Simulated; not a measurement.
Run report: W, single-point calculation

The run: single-point calculation of W (P6₃/mmc, 2 atoms in the cell). Method and program: DFT PBE, scalar-relativistic, plane waves, PAW, no spin polarisation.

The structure was built on a prototype by a generator; it need not be a known phase. It belongs to a series of runs on one base structure; here: the reference on a denser mesh. Figures and captions count atoms from 1; the log counts them from 0 in places.

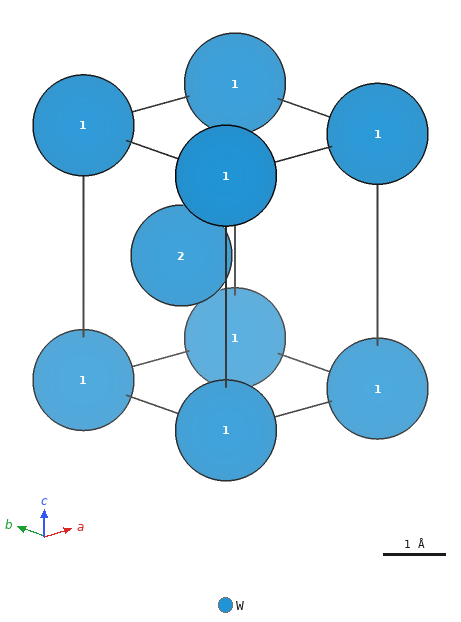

Fig. 1: The structure (spheres-only view of the cell of the calculation, seen at an oblique angle; atoms are numbered from 1 in the order of the input).

### Input
```yaml
crystal:
  lattice:
    - [2.7765756484, 0.0, 0.0]
    - [-1.3882878242, 2.4045850471, 0.0]
    - [0.0, 0.0, 4.9511124625]
  atoms:
    - { symbol: W, position: [0.0, 0.0, 0.0] }
    - { symbol: W, position: [0.3333333333, 0.6666666667, 0.5] }
basis:
  ecutwfc: 420
kpoints:
  mp_grid: { grid: [30, 30, 16] }
hamiltonian:
  xc: pbe
scf:
  occupations: { method: gaussian, width: 0.1 }
output:
  forces: true
  stress: true
  eigenvalues: true
```

Machine: 1 thread of AMD EPYC (Zen 3), 189 GiB of memory available, shared host.

Run as:
```bash
dft run input.yaml --threads 1 --pin off --max-ram 2560MiB --backend cpu --events-out ev --progress --plain --runs-dir out
```

### Output
```
Engine: dft, x86_64-unknown-linux-gnu
Pseudopotentials: kind: paw
Pseudopotential: W, paw, valence charge 14, recommended cutoff 420 eV (normal), W.paw
Functional definition: PBE
  parameter kappa = 0.804
  parameter beta = 0.06672455060314922
  exchange = pbe_x(kappa = kappa, mu = beta*pi^2/3)
  correlation = pbe_c(beta = beta)
Crystal: 2 atoms, lattice volume = 33.056 Å³
Basis set: ecut = 420 eV, 665 PW (Γ), exchange–correlation on 40×40×72 points (8 copies of the dense FFT grid, shifted against one another)
Bands: 18, of which v1, the nominal top of the filled ones, is band 14 counted from 1 (13 counted from 0)
Symmetry: 24 space group operations
Space group: P63/mmc (ITA 194), of the structure as read, at distance tolerance 3.2e-5 Å
k-points: 819 of 14400
Non-local potential: W, projectors of the file, l = 0: 3, l = 1: 2, l = 2: 2, l = 3: 1
PAW form: soft (Blöchl's): semilocal exchange-correlation on the pseudo side does not see the compensation charge
PAW one-centre angular grid: W, 590 points (default); XC on 64 Gauss nodes
Initial density: superposition of atomic densities (neutral atoms: chi_scale 0, normalization atom), corrected by the library's trained network
Initial wavefunctions: pseudopotential atomic-orbital guess
Functional: x = pbe(κ = 0.804, μ = 0.2195149727645171), c = pbe(β = 0.06672455060314922)
SCF iter   1: F=—  HF=-20768.652453 eV  |F-HF|=—  |Δ(HF+E_count)|=         —  Δρ=6.80e-3  dr2=1.26e-2  ethr=1.77e-3  ⟨swp⟩=5.0  Hψ=62873  notcnv=0
preconditioner: auto → Kerker (q_TF=auto, 2.654 Å⁻¹)  [metal: Δε(μ)=0.001 eV  Ē_g=5.226 eV  σ=0.100 eV  W_gap=0.00  n_scr=10 (ndim 8)  ℏωp=22.4 eV  f_vac=0.000  D(μ)=1.99/eV (n_scr^D=22)]
SCF iter   2: F=—  HF=-20768.651230 eV  |F-HF|=—  |Δ(HF+E_count)|=   1.22e-3  Δρ=4.38e-3  dr2=5.56e-3  ethr=4.49e-5  ⟨swp⟩=1.1  Hψ=21422  notcnv=0
SCF iter   3: F=—  HF=-20768.649919 eV  |F-HF|=—  |Δ(HF+E_count)|=   1.31e-3  Δρ=5.26e-4  dr2=4.75e-5  ethr=1.99e-5  ⟨swp⟩=2.0  Hψ=19589  notcnv=0
SCF iter   4: F=—  HF=-20768.649919 eV  |F-HF|=—  |Δ(HF+E_count)|=   1.19e-7  Δρ=1.10e-4  dr2=3.46e-6  ethr=1.70e-7  ⟨swp⟩=2.1  Hψ=24635  notcnv=0
iter 5 did not close the SCF: its close was put off for the readings that it lacked (scf_convergence_deferred on its scf_iter line)
SCF iter   5: F=-20768.649918 eV  HF=-20768.649918 eV  |F-HF|=2.39e-8  |Δ(HF+E_count)|=   6.67e-7  Δρ=2.62e-5  dr2=9.89e-8  ethr=1.24e-8  ⟨swp⟩=2.1  Hψ=19741  notcnv=0
SCF iter   6: F=-20768.649918 eV  HF=-20768.649918 eV  |F-HF|=2.18e-10  |Δ(HF+E_count)|=   3.40e-8  Δρ=2.46e-6  dr2=9.90e-10  ethr=3.53e-10  ⟨swp⟩=2.8  Hψ=51201  notcnv=0
SCF 1 converged in 6 iterations: F = -20768.649918 eV  dr2 = 9.90e-10
  greatest PAW one-centre occupation: 1.000 electrons in one spin orbital (limit 2), on the W atom at site 1 (counted from 0), in its partial waves of l = 0
SCF converged after 6 iterations
Free energy (F): -20768.649918 eV
Harris-Foulkes:  -20768.649918 eV  (|F-HF|=2.18e-10)
Internal energy: -20768.639987 eV  (E = F + TS)
E sigma→0 (E₀):  -20768.644953 eV
Entropy (-TS):   -0.009931 eV (-4.966 meV/atom)
Fermi energy:    21.217613 eV
--- Per-component energies (eV) ---
  E_band       = -188.792112
  E_kinetic    = 898.140301
  E_local      = -1266.066650  (includes V_loc(G=0)·N_el)
  E_nonlocal   = 1.548920
  E_hartree    = 451.810287
  E_xc         = -532.875256
  E_vxc        = -476.279496  (∫ρ·V_xc dr)
  E_paw        = -17124.870135  (= ΣΔE_a)
  E_vpaw       = -249.755130  (= ΣTr[D̂ρ^β])
  E_aug_tail   = -0.000118  (compensation charges beyond the density's cutoff)
  E_ewald      = -3196.327336
  E_smearing   = -0.009931  (= −TS)
  E_closure    = 0.000000  (closes the sum)
  Σ components = -20768.649918   (vs F -20768.649918, Δ=0.00e0)
--- Forces (eV/Å), atoms counted from 1 ---
  atom   1  W     -0.00000000     0.00000000     0.00000000
  atom   2  W      0.00000000    -0.00000000     0.00000000
  max |Σ_I F_I| component: 9.25e-18 eV/Å
--- Stress (GPa, compression-positive) ---
       -0.178193       0.000000       0.000000
        0.000000      -0.178193       0.000000
        0.000000       0.000000      -0.122875
  P = ⅓ Tr σ = -0.1598 GPa (-1.598 kbar)
--- Band table (eV; the first three rows and the last of 819) ---
  k-point 0: bands = ["-52.4864", "-52.4173", "-17.2349", "-16.3413", "-16.1481", "-16.1481", "-16.0575", "-16.0575", "12.1802", "15.3476", "19.5234", "20.7856", "20.7856", "20.9044", "21.3523", "21.3523", "23.2190", "23.2190"]
  k-point 1: bands = ["-52.4857", "-52.4179", "-17.2267", "-16.3503", "-16.1472", "-16.1472", "-16.0584", "-16.0584", "12.2174", "15.3379", "19.5070", "20.7797", "20.7797", "20.8185", "21.3376", "21.3376", "23.2545", "23.2545"]
  k-point 2: bands = ["-52.4838", "-52.4199", "-17.2026", "-16.3772", "-16.1446", "-16.1446", "-16.0609", "-16.0609", "12.3279", "15.3056", "19.4597", "20.5835", "20.7647", "20.7647", "21.2951", "21.2951", "23.3574", "23.3574"]
  k-point 818: bands = ["-52.3392", "-52.3392", "-17.0185", "-17.0185", "-16.8914", "-16.8914", "-16.4742", "-16.4742", "17.7737", "17.7737", "18.4149", "18.4149", "19.8581", "19.8581", "21.8369", "21.8369", "25.5265", "25.5265"]
```

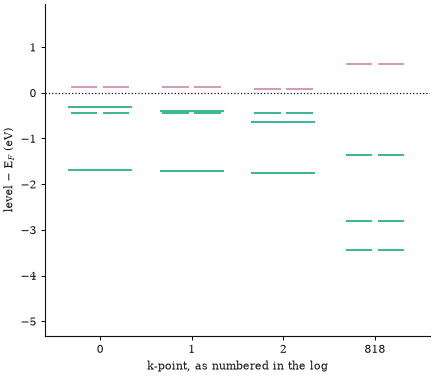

Fig. 2: Kohn–Sham levels near the Fermi level (dotted) at the few k-points that the log prints; levels within 0.02 eV of each other stand side by side. The system is metallic on the full mesh.

### Summary

| quantity | value |
| --- | --- |
| outcome | converged |
| space group (tolerance 0.01 Å) | P6₃/mmc (194) |
| electrons treated | 28 |
| free energy | −20768.6499 eV |
| Fermi energy | 21.218 eV |
| gap on the k-point mesh | none (metallic) |
| pressure | −0.16 GPa |
| largest force (length of the vector) | under 0.001 eV/Å |
| wall time | 46 s |
| peak memory | 0.66 GiB |

Spin–orbit coupling is left out, which matters for W.
